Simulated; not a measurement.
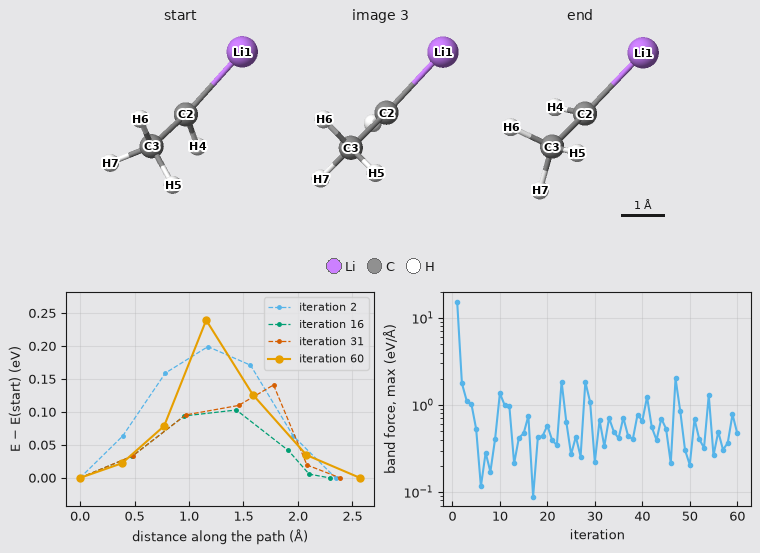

NEB run on C2H4Li (charge −1). Images are numbered from 0 (start) to 6 (end). The plot follows the band through its iterations. A ball-and-stick model, seen from a free direction.

Theory: RKS PBE0-D4/6-31G* in the program.

The input:
```yaml
crystal:
  periodic: [false, false, false]
  atoms:
    - { symbol: Li, position_ang: [-2.175505, -1.218161, 0.554155] }
    - { symbol: C, position_ang: [-0.312422, -0.740761, 0.166716] }
    - { symbol: C, position_ang: [0.415055, 0.571416, -0.011413] }
    - { symbol: H, position_ang: [0.148499, -1.460457, -0.548502] }
    - { symbol: H, position_ang: [0.440001, 0.972049, -1.04717] }
    - { symbol: H, position_ang: [-0.005626, 1.375708, 0.612344] }
    - { symbol: H, position_ang: [1.490009, 0.500206, 0.27388] }
total_charge: -1
basis:
  gaussian: { orbitals: "6-31G*" }
hamiltonian:
  xc: pbe0
  dispersion: d4
neb:
  order_check: false
  images: 5
  f_tol: 0.05
  max_iterations: 60
  initial_path: linear
  final_atoms:
    - { symbol: Li, position_ang: [-2.21196175, -1.25857094, -0.18072409] }
    - { symbol: C, position_ang: [-0.32210459, -0.75537324, -0.04159027] }
    - { symbol: C, position_ang: [0.4099509, 0.56486695, -0.10018011] }
    - { symbol: H, position_ang: [0.21457192, -1.38401561, 0.70518435] }
    - { symbol: H, position_ang: [-0.07823347, 1.28893565, -0.77109501] }
    - { symbol: H, position_ang: [0.53677186, 1.08895589, 0.87092288] }
    - { symbol: H, position_ang: [1.45101613, 0.4552013, -0.48250775] }
```

Command:
```bash
dft run input.yaml --threads 1 --pin off --max-ram 2048MiB --backend cpu --events-out ev --progress --plain --runs-dir out
```

Question: Did the band converge, and can the barrier be trusted?

Answer: The result isn't final. The band hadn't converged when the run stopped after 60 iterations. The largest component of the band force went from 15 to 0.47 eV/Å. The barrier read from it is provisional: over the last two iterations the highest image moved from 0.198 eV to 0.239 eV. The straight starting path can push atoms close together and costs iterations. The first iteration put the highest image at 2.368 eV. The barrier is about 0.239 eV in both directions, with image 3 at the top; the ends have the same energy.

Limits of the set-up: the basis has no diffuse functions, which an anion needs.

Run time: the PBE0-D4/6-31G* path search behind this (7 atoms in its input) lasted 6.4 min of wall time on one thread of Arm Neoverse V2, with a peak memory of 0.1 GiB. The host was shared, so the time is rough. The program was a development build.
